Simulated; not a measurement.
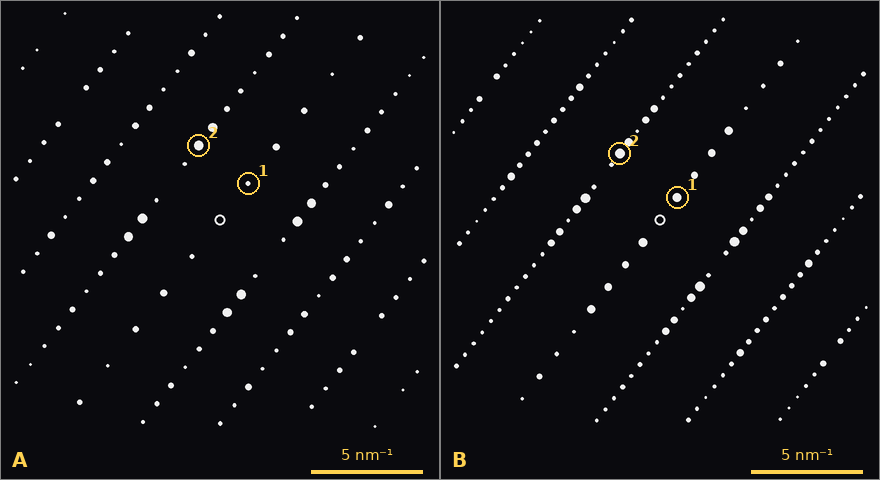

Kinematic electron diffraction patterns (200 kV, B = 0.5 Å², same scale) along [101] of the run's own cell, for the start and the end of one relaxation of ZrBiBr with the program, DFT, PAW plane waves, pbe. k mesh 4×3×7. The start is a generated model structure, and the relaxation ends in the nearest stationary point of its symmetry, not necessarily the ground state. Spot 1 is 0 -2 0 and spot 2 is 1 -2 -1 in both.

Start structure:

```
CELL_PARAMETERS angstrom
7.94872 0.00000 0.00000
0.00000 9.61379 0.00000
0.00000 0.00000 3.97436
ATOMIC_POSITIONS crystal
Bi 0.13800 0.13500 0.25000
Bi 0.86200 0.86500 0.75000
Bi 0.63800 0.36500 0.25000
Bi 0.36200 0.63500 0.75000
Zr 0.80000 0.04000 0.25000
Zr 0.20000 0.96000 0.75000
Zr 0.30000 0.46000 0.25000
Zr 0.70000 0.54000 0.75000
Br 0.48000 0.82000 0.25000
Br 0.52000 0.18000 0.75000
Br 0.98000 0.68000 0.25000
Br 0.02000 0.32000 0.75000
```

> Which pattern belongs to the start structure, and which to the relaxed one?

A is the start: its cell gives d(1) = 4.807 Å, d(2) = 2.858 Å and an angle of 53.5°. B is the relaxed structure, with d(1) = 7.840 Å (+63.1 %), d(2) = 2.850 Å (-0.3 %) and 68.7°.

> Name reflections whose intensity changes strongly on relaxation.

0 8 0 goes from 0.3 to 56 % of the strongest spot; 1 6 -1 goes from 0.55 to 29 % of the strongest spot; 2 4 -2 goes from 0.85 to 33 % of the strongest spot.

> Summarise the relaxation behind the change.

The volume changed by +24.6 % to 31.53 Å³ an atom; with the mean shift removed, the atoms moved by up to 1.29 Å relative to the cell; the space group stayed Pnma (No. 62); the free energy fell by 1100 meV an atom. Relaxed cell: a = 7.121 Å, b = 15.680 Å, c = 3.388 Å, α = 90.00°, β = 90.00°, γ = 90.00°.

Time and hardware: the run behind this (12 atoms in its input) took 41 min on 2 threads of Arm Neoverse N1, with a peak memory of 1.1 GiB. Command: `dft run input.yaml --threads 2 --pin off --max-ram 2560MiB --backend cpu --events-out ev --progress --plain --runs-dir out`. The host was shared, and the program was a development build.
